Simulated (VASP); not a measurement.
# A VASP study of LaInPt (AM05): structure first, properties next, part 3 of 4

What structure does LaInPt take at this level, and what are its properties? The start is a computed cell from the Materials Project.

VASP 6.6.1; AM05; plane waves and PAW (La, In_d, Pt).

So far. Step 3 (Second relaxation): It ends with a largest force of 0.007 eV/Å and a pressure of -0.03 GPa. The volume moved by under 0.01 %: the run met its threshold at the first step. Step 4 (Single point with fields (AM05)): In this run the pressure is -0.02 GPa, small enough to go on. The relaxed cell has a = 7.635, c = 4.130 Å (conventional setting).

**5. Band structure (AM05)**

The mesh alone shows little of the dispersion and can miss band extrema, so KPOINTS_OPT adds a path through the symmetry points after the self-consistent cycle.

The input, INCAR:

```
SYSTEM = LaInPt
PREC = Accurate
ENCUT = 400
EDIFF = 1E-06
NELM = 100
ISMEAR = 1
SIGMA = 0.2
LREAL = .FALSE.
ALGO = Normal
GGA = AM
NBANDS = 76
LASPH = .TRUE.
LORBIT = 11
LWAVE = .FALSE.
LCHARG = .FALSE.
KPAR = 8
```

The input, POSCAR:

```
LaInPt
1.0
    7.6351507519      0.0000000000      0.0000000000
   -3.8175753760      6.6122345129      0.0000000000
    0.0000000000      0.0000000000      4.1296839806
La In Pt
3 3 3
Direct
    0.4111913270      0.4111913270      0.5000000000
    0.0000000000      0.5888086730      0.5000000000
    0.5888086730      0.0000000000      0.5000000000
    0.7528061841      0.7528061841      0.0000000000
    0.2471938159      0.0000000000      0.0000000000
    0.0000000000      0.2471938159      0.0000000000
    0.6666666700      0.3333333300      0.0000000000
    0.3333333300      0.6666666700      0.0000000000
    0.0000000000      0.0000000000      0.5000000000
```

The input, KPOINTS:

```
Automatic mesh
0
Gamma
4 4 6
0 0 0
```

The input, KPOINTS_OPT:

```
Line mode
12
Line-mode
Reciprocal
  0.00000000   0.00000000   0.00000000 GAMMA
  0.50000000   0.00000000   0.00000000 M

  0.50000000   0.00000000   0.00000000 M
  0.33333333   0.33333333   0.00000000 K

  0.33333333   0.33333333   0.00000000 K
  0.00000000   0.00000000   0.00000000 GAMMA

  0.00000000   0.00000000   0.00000000 GAMMA
  0.00000000   0.00000000   0.50000000 A

  0.00000000   0.00000000   0.50000000 A
  0.50000000   0.00000000   0.50000000 L

  0.50000000   0.00000000   0.50000000 L
  0.33333333   0.33333333   0.50000000 H

  0.33333333   0.33333333   0.50000000 H
  0.00000000   0.00000000   0.50000000 A

  0.50000000   0.00000000   0.50000000 L
  0.50000000   0.00000000   0.00000000 M

  0.33333333   0.33333333   0.00000000 K
  0.33333333   0.33333333   0.50000000 H
```

Potentials, in the order of the species: La, In_d and Pt (PBE family, release 64).

Command:

```bash
$ mpirun -np 8 vasp_std
```

The program printed:

```text
[... set-up lines as in an earlier step ...]
 entering main loop
       N       E                     dE             d eps       ncg     rms          rms(c)
DAV:   1     0.107769249689E+04    0.10777E+04   -0.32114E+04  2488   0.170E+03
DAV:   2     0.254514360349E+03   -0.82318E+03   -0.72883E+03  2432   0.386E+02
DAV:   3    -0.977634067613E+00   -0.25549E+03   -0.22457E+03  2512   0.216E+02
DAV:   4    -0.498507305316E+02   -0.48873E+02   -0.45019E+02  3696   0.841E+01
DAV:   5    -0.541058494145E+02   -0.42551E+01   -0.41824E+01  4328   0.266E+01    0.147E+01
DAV:   6    -0.527720197400E+02    0.13338E+01   -0.24959E+01  4080   0.209E+01    0.616E+00
DAV:   7    -0.520337666580E+02    0.73825E+00   -0.52176E+00  4352   0.109E+01    0.393E+00
DAV:   8    -0.520070206688E+02    0.26746E-01   -0.10616E+00  4232   0.403E+00    0.160E+00
DAV:   9    -0.519637020104E+02    0.43319E-01   -0.24650E-01  4432   0.262E+00    0.631E-01
DAV:  10    -0.519635062054E+02    0.19581E-03   -0.23145E-02  4360   0.760E-01    0.261E-01
DAV:  11    -0.519636898272E+02   -0.18362E-03   -0.34075E-03  4680   0.257E-01    0.115E-01
DAV:  12    -0.519636792897E+02    0.10537E-04   -0.53209E-04  4344   0.117E-01    0.498E-02
DAV:  13    -0.519637000641E+02   -0.20774E-04   -0.18706E-04  4312   0.574E-02    0.218E-02
DAV:  14    -0.519637074503E+02   -0.73861E-05   -0.32701E-05  4512   0.237E-02    0.121E-02
DAV:  15    -0.519637133483E+02   -0.58980E-05   -0.28547E-05  3656   0.171E-02    0.727E-03
DAV:  16    -0.519637131274E+02    0.22090E-06   -0.54597E-06  3696   0.108E-02
   1 F= -.51963713E+02 E0= -.51961540E+02  d E =-.652050E-02
 Start KPOINTS_OPT (optional k-point list driver)
k-point batch [1-16\108]
       N       E                     dE             ncg
DAV:   1     0.172435172312E+05    0.62454E+04     2520
DAV:   2     0.353066775518E+04   -0.13713E+05     2448
DAV:   3    -0.770274674245E+03   -0.43009E+04     2580
DAV:   4    -0.153549972028E+04   -0.76523E+03     3756
DAV:   5    -0.160376277369E+04   -0.68263E+02     4372
DAV:   6    -0.160943693950E+04   -0.56742E+01     4672
DAV:   7    -0.160997460276E+04   -0.53766E+00     4480
DAV:   8    -0.161003375842E+04   -0.59156E-01     4664
DAV:   9    -0.161004051529E+04   -0.67569E-02     4448
DAV:  10    -0.161004152504E+04   -0.10097E-02     4664
DAV:  11    -0.161004165843E+04   -0.13339E-03     4064
DAV:  12    -0.161004168132E+04   -0.22894E-04     2960
DAV:  13    -0.161004168481E+04   -0.34880E-05     2760
DAV:  14    -0.161004168533E+04   -0.51825E-06     2360
[...]
k-point batch [97-108\108]
       N       E                     dE             ncg
DAV:   1     0.173691540629E+05   -0.91138E+04     1864
DAV:   2     0.722314308060E+04   -0.10146E+05     1848
DAV:   3     0.408699011583E+04   -0.31362E+04     1896
DAV:   4     0.349398580792E+04   -0.59300E+03     2788
DAV:   5     0.344523371016E+04   -0.48752E+02     3292
DAV:   6     0.344103512947E+04   -0.41986E+01     3592
DAV:   7     0.344069178267E+04   -0.34335E+00     3296
DAV:   8     0.344065141219E+04   -0.40370E-01     3584
DAV:   9     0.344064749133E+04   -0.39209E-02     3256
DAV:  10     0.344064690730E+04   -0.58403E-03     3568
DAV:  11     0.344064683656E+04   -0.70746E-04     2984
DAV:  12     0.344064682537E+04   -0.11186E-04     2184
DAV:  13     0.344064682364E+04   -0.17310E-05     2088
DAV:  14     0.344064682336E+04   -0.27928E-06     1744
```

The job ended after 2.7 min (8 MPI ranks of Intel Xeon 6975P-C (Granite Rapids), shared host; peak memory 3.7 GiB).

OUTCAR, selected parts (step 5):

```text
   k-points           NKPTS =     16   k-points in BZ     NKDIM =     16   number of bands    NBANDS=     76

   NELECT =     102.0000    total number of electrons

 E-fermi :   9.4501

 k-point     1 :       0.0000    0.0000    0.0000
  band No.  band energies     occupation
    ...
     45       6.7592      2.00000
     46       7.2577      2.00000
     47       7.2577      2.00000
     48       7.4719      2.00000
     49       7.4719      2.00000
     50      10.1900     -0.00000
     51      10.1900     -0.00000
     52      10.2257     -0.00000
     53      10.4056     -0.00000
     54      10.5654     -0.00000
    ...

  Total       -0.0128533     -0.0128533     -0.0559751      0.0000000      0.0000000      0.0000000
  in kB       -0.0987736     -0.0987736     -0.4301525      0.0000000      0.0000000      0.0000000
  external PRESSURE =      -0.2092332 kB  Pullay stress =       0.0000000 kB

 POSITION                                       TOTAL-FORCE (eV/Angst)
 -----------------------------------------------------------------------------------
      1.56975      2.71889      2.06484         0.000757      0.001311      0.000000
     -2.24782      3.89334      2.06484         0.000757     -0.001311      0.000000
      4.49564      0.00000      2.06484        -0.001514      0.000000     -0.000000
      2.87389      4.97773      0.00000        -0.003569     -0.006181      0.000000
      1.88736      0.00000      0.00000         0.007137      0.000000      0.000000
     -0.94368      1.63450      0.00000        -0.003569      0.006181      0.000000
      3.81758      2.20408      0.00000         0.000000      0.000000      0.000000
     -0.00000      4.40816      0.00000         0.000000      0.000000      0.000000
      0.00000      0.00000      2.06484         0.000000      0.000000      0.000000
 -----------------------------------------------------------------------------------
    total drift:                                0.000000      0.000001      0.000001

  FREE ENERGIE OF THE ION-ELECTRON SYSTEM (eV)
  ---------------------------------------------------
  free  energy   TOTEN  =       -51.9637131274 eV

  energy  without entropy=      -51.9571926267  energy(sigma->0) =      -51.96153963

[... 8 parts as in an earlier step ...]

[... 8 further parts left out ...]
```

Spin-orbit coupling is off here; with elements this heavy it splits and shifts levels by tenths of an eV or more.

Numbers from this step:

```
SCF cycles : 16
bands      : 76
pressure   : -0.02092 GPa
```

Electronic bands along the path, in eV, zero at the Fermi level; # counts the bands kept:

| point | #21 | #22 | #23 | #24 | #25 | #26 | #27 | #28 |
| --- | --- | --- | --- | --- | --- | --- | --- | --- |
| Γ | -1.98 | -1.98 | 0.74 | 0.74 | 0.78 | 0.96 | 1.12 | 1.85 |
| M | -1.04 | -0.06 | 0.15 | 0.30 | 0.45 | 1.06 | 1.07 | 1.32 |
| K | -1.96 | 0.26 | 0.26 | 0.30 | 0.33 | 1.18 | 1.18 | 1.33 |
| Γ | -1.98 | -1.98 | 0.74 | 0.74 | 0.78 | 0.96 | 1.12 | 1.85 |
| A | -1.93 | -1.27 | -0.19 | -0.19 | 0.24 | 0.24 | 1.19 | 1.99 |
| L | -1.33 | -1.25 | -0.84 | -0.75 | -0.51 | 0.07 | 0.38 | 1.23 |
| H | -1.32 | -1.20 | -1.20 | -0.56 | -0.13 | -0.13 | -0.03 | 1.23 |
| A | -1.93 | -1.27 | -0.19 | -0.19 | 0.24 | 0.24 | 1.19 | 1.99 |
| jump to L | -1.33 | -1.25 | -0.84 | -0.75 | -0.51 | 0.07 | 0.38 | 1.23 |
| M | -1.04 | -0.06 | 0.15 | 0.30 | 0.45 | 1.06 | 1.07 | 1.32 |
| jump to K | -1.96 | 0.26 | 0.26 | 0.30 | 0.33 | 1.18 | 1.18 | 1.33 |
| H | -1.32 | -1.20 | -1.20 | -0.56 | -0.13 | -0.13 | -0.03 | 1.23 |

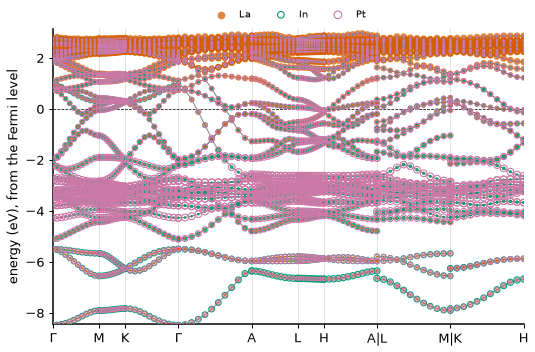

Electronic bands along the path; dots are coloured as in the legend, and their area grows with the weight.

There is no gap at this level.

**6. Density of states (AM05)**

A density of states needs more k-points than a total energy; ISMEAR = -5 takes tetrahedra, and LORBIT projects the states on the PAW spheres. The mesh is finer than in the run before.

INCAR: that of step 5 with these lines changed.

```diff
@@ -5,3 +5,3 @@
 NELM = 100
-ISMEAR = 1
+ISMEAR = -5
 SIGMA = 0.2
@@ -16 +16,2 @@
 KPAR = 8
+NEDOS = 2001
```

POSCAR is that of step 5.

The input, KPOINTS:

```
Automatic mesh
0
Gamma
5 5 8
0 0 0
```

Command:

```bash
$ mpirun -np 8 vasp_std
```

The program printed:

```text
[... set-up lines as in an earlier step ...]
 entering main loop
       N       E                     dE             d eps       ncg     rms          rms(c)
DAV:   1     0.108298382630E+04    0.10830E+04   -0.32138E+04  3860   0.170E+03
DAV:   2     0.256846717046E+03   -0.82614E+03   -0.73088E+03  3800   0.387E+02
DAV:   3    -0.604254738881E+00   -0.25745E+03   -0.22587E+03  3924   0.216E+02
DAV:   4    -0.497762652763E+02   -0.49172E+02   -0.45564E+02  5824   0.851E+01
DAV:   5    -0.540991818254E+02   -0.43229E+01   -0.42569E+01  6804   0.272E+01    0.147E+01
DAV:   6    -0.527465939560E+02    0.13526E+01   -0.24990E+01  6336   0.211E+01    0.616E+00
DAV:   7    -0.520165567316E+02    0.73004E+00   -0.52035E+00  6668   0.109E+01    0.393E+00
DAV:   8    -0.519906448156E+02    0.25912E-01   -0.10651E+00  6656   0.399E+00    0.161E+00
DAV:   9    -0.519472960943E+02    0.43349E-01   -0.25082E-01  6952   0.260E+00    0.641E-01
DAV:  10    -0.519470728041E+02    0.22329E-03   -0.23005E-02  6800   0.754E-01    0.282E-01
DAV:  11    -0.519473222841E+02   -0.24948E-03   -0.34296E-03  7296   0.247E-01    0.111E-01
DAV:  12    -0.519472815064E+02    0.40778E-04   -0.59683E-04  6720   0.121E-01    0.490E-02
DAV:  13    -0.519473012124E+02   -0.19706E-04   -0.20370E-04  6784   0.591E-02    0.230E-02
DAV:  14    -0.519473167152E+02   -0.15503E-04   -0.42203E-05  7096   0.258E-02    0.125E-02
DAV:  15    -0.519473228529E+02   -0.61377E-05   -0.29327E-05  5800   0.168E-02    0.924E-03
DAV:  16    -0.519473197141E+02    0.31388E-05   -0.64662E-06  5856   0.115E-02    0.302E-03
DAV:  17    -0.519473200019E+02   -0.28777E-06   -0.18859E-06  4376   0.623E-03
   1 F= -.51947320E+02 E0= -.51947320E+02  d E =0.000000E+00
 -----------------------------------------------------------------------------
|                                                                             |
|           W    W    AA    RRRRR   N    N  II  N    N   GGGG   !!!           |
|           W    W   A  A   R    R  NN   N  II  NN   N  G    G  !!!           |
|           W    W  A    A  R    R  N N  N  II  N N  N  G       !!!           |
|           W WW W  AAAAAA  RRRRR   N  N N  II  N  N N  G  GGG   !            |
|           WW  WW  A    A  R   R   N   NN  II  N   NN  G    G                |
|           W    W  A    A  R    R  N    N  II  N    N   GGGG   !!!           |
|                                                                             |
|     Tetrahedron method does not include variations of the Fermi             |
|     occupations, so forces and stress will be inaccurate. We suggest        |
|     using a different smearing scheme ISMEAR = 1 or 2 for metals in         |
|     relaxations.                                                            |
|                                                                             |
 -----------------------------------------------------------------------------
```

The job ended after 67 s (8 MPI ranks; peak memory 3.5 GiB; 7.3 min of CPU time).

From OUTCAR (step 6):

```text
   k-points           NKPTS =     25   k-points in BZ     NKDIM =     25   number of bands    NBANDS=     76

   NELECT =     102.0000    total number of electrons

 E-fermi :   9.4513

 k-point     1 :       0.0000    0.0000    0.0000
  band No.  band energies     occupation
    ...
     45       6.7787      2.00000
     46       7.2593      2.00000
     47       7.2593      2.00000
     48       7.4581      2.00000
     49       7.4581      2.00000
     50      10.1981     -0.60887
     51      10.1981      0.00000
     52      10.2513      0.00000
     53      10.3860      0.00000
     54      10.5610      0.00000
    ...

  Total       -0.0980804     -0.0980804      0.4167679      0.0000000      0.0000000      0.0000000
  in kB       -0.7537201     -0.7537201      3.2027434      0.0000000      0.0000000      0.0000000
  external PRESSURE =       0.5651011 kB  Pullay stress =       0.0000000 kB

 POSITION                                       TOTAL-FORCE (eV/Angst)
 -----------------------------------------------------------------------------------
      1.56975      2.71889      2.06484         0.056270      0.097463     -0.000000
     -2.24782      3.89334      2.06484         0.056270     -0.097463      0.000000
      4.49564      0.00000      2.06484        -0.112541      0.000000      0.000000
      2.87389      4.97773      0.00000        -0.012397     -0.021473      0.000000
      1.88736      0.00000      0.00000         0.024795      0.000000      0.000000
     -0.94368      1.63450      0.00000        -0.012397      0.021473      0.000000
      3.81758      2.20408      0.00000        -0.000000      0.000000      0.000000
     -0.00000      4.40816      0.00000        -0.000000      0.000000      0.000000
      0.00000      0.00000      2.06484        -0.000000      0.000000      0.000000
 -----------------------------------------------------------------------------------
    total drift:                                0.000000      0.000001      0.000001

  FREE ENERGIE OF THE ION-ELECTRON SYSTEM (eV)
  ---------------------------------------------------
  free  energy   TOTEN  =       -51.9473200019 eV

  energy  without entropy=      -51.9473200019  energy(sigma->0) =      -51.94732000

[... 6 parts as in an earlier step ...]

[... 10 further parts left out ...]
```

On this mesh force components of up to 0.11 eV/Å appear, so the relaxed positions are not converged with the sampling. With tetrahedra the forces and stress of a metal are not exact derivatives of the energy.

Numbers from this step:

```yaml
scf_cycles: 17
irreducible_k_points: 25
free_energy_toten: -51.9473 eV
fermi_energy: 9.451 eV
pressure: 0.05651 GPa
dos_at_the_fermi_level: 5.921 states/eV/cell
```

The density of states has structure finer than the step of the table below, so its rows give means over 1 eV, whole bins alone (the curve runs from -12.0 to 1.39 eV). Peaks (eV: height): total -3.7: 27.2, -3.4: 28.3, -3.2: 35.2, -3.1: 35.2; Pt d -3.7: 16.9, -3.4: 20.3, -3.2: 26.8, -3.1: 27.3; In p -3.9: 1.21, -3.7: 1.26, -3.4: 1.05, -0.6: 1.07; Pt s -5.9: 1.01, -4.2: 1.92, -4.1: 1.96, -3.6: 1.00; Pt p -0.6: 0.834, -0.1: 0.786, 0.1: 0.842, 1.0: 0.860.

States under -12.0 eV and over 1.4 eV are left out. Density of states against energy, zero at the Fermi level; means over each step; values in states/eV/cell:

| energy (eV) | total | Pt d | In p | Pt s | Pt p | La f | In s |
| --- | --- | --- | --- | --- | --- | --- | --- |
| -9 | 1.9e-4 | 0 | 2.7e-6 | 3.4e-5 | 0 | 0 | 6.4e-5 |
| -8 | 0.971 | 0.0296 | 0.0253 | 0.156 | 0.0111 | 1.8e-5 | 0.339 |
| -7 | 1.03 | 0.0406 | 0.0216 | 0.0749 | 0.0462 | 8.3e-4 | 0.414 |
| -6 | 4.01 | 0.700 | 0.0521 | 0.237 | 0.0849 | 0.00962 | 1.36 |
| -5 | 0.324 | 0.0635 | 0.0310 | 0.0664 | 0.00413 | 6.9e-4 | 0.0114 |
| -4 | 10.3 | 5.19 | 0.685 | 0.870 | 0.0663 | 0.0372 | 0.0802 |
| -3 | 20.1 | 15.3 | 0.373 | 0.443 | 0.0826 | 0.175 | 0.0594 |
| -2 | 4.34 | 1.87 | 0.220 | 0.230 | 0.224 | 0.0416 | 0.230 |
| -1 | 3.93 | 0.714 | 0.460 | 0.119 | 0.379 | 0.0909 | 0.108 |
| 0 | 5.69 | 0.629 | 0.691 | 0.0537 | 0.635 | 0.261 | 0.0510 |

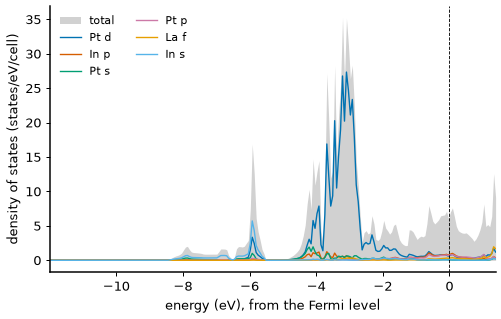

Density of states against energy.

Force by atom:

| atom | x (eV/Å) | y (eV/Å) | z (eV/Å) | size |
| --- | --- | --- | --- | --- |
| La1 | 0.056 | 0.097 | 0.000 | 0.113 |
| La2 | 0.056 | -0.097 | 0.000 | 0.113 |
| La3 | -0.113 | 0.000 | 0.000 | 0.113 |
| In4 | -0.012 | -0.021 | 0.000 | 0.025 |
| In5 | 0.025 | 0.000 | 0.000 | 0.025 |
| In6 | -0.012 | 0.021 | 0.000 | 0.025 |
| Pt7 | 0.000 | 0.000 | 0.000 | 0.000 |
| Pt8 | 0.000 | 0.000 | 0.000 | 0.000 |
| Pt9 | 0.000 | 0.000 | 0.000 | 0.000 |

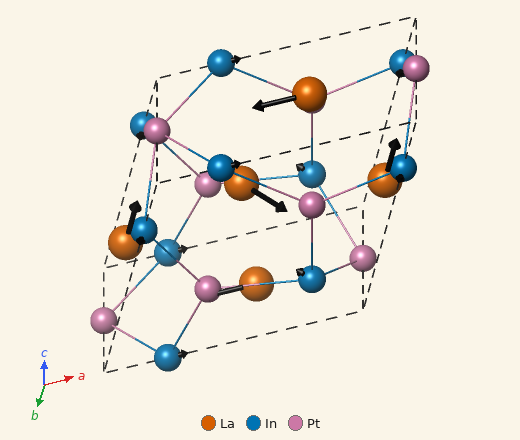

Force as arrows, the longest 0.113 eV/Å. Some periodic images of atoms are drawn too.

The finer mesh and the other smearing move the Fermi level by +0.00 eV from the 4×4×6 run, a small shift, which tests the Fermi level alone. Of the states within 0.3 eV of the Fermi level, the largest shares in the PAW spheres are In p 12 %, Pt p 11 % and Pt d 11 %. The rest lies in smaller channels or between the spheres.

(Part 3 of 4 ends here.)

[Lines on the potential files, build, host, timing and source positions are cut from VASP's logs without a mark.]

[Logs are printed without paths, hosts, clocks, repeated set-up lines and the standing remarks that a program may print on its own settings, such as how far it seeks lower states.]

[Hosts, paths, dates, database ids (printed as entryN), source tags and the programs' standing remarks are cut or masked in the printed files.]

[A measured line is paired with the nearest computed mode of its activity, which favours agreement.]

[In band tables of VASP the shares of atoms and orbitals are scaled to a sum of 1 inside the atoms' spheres.]
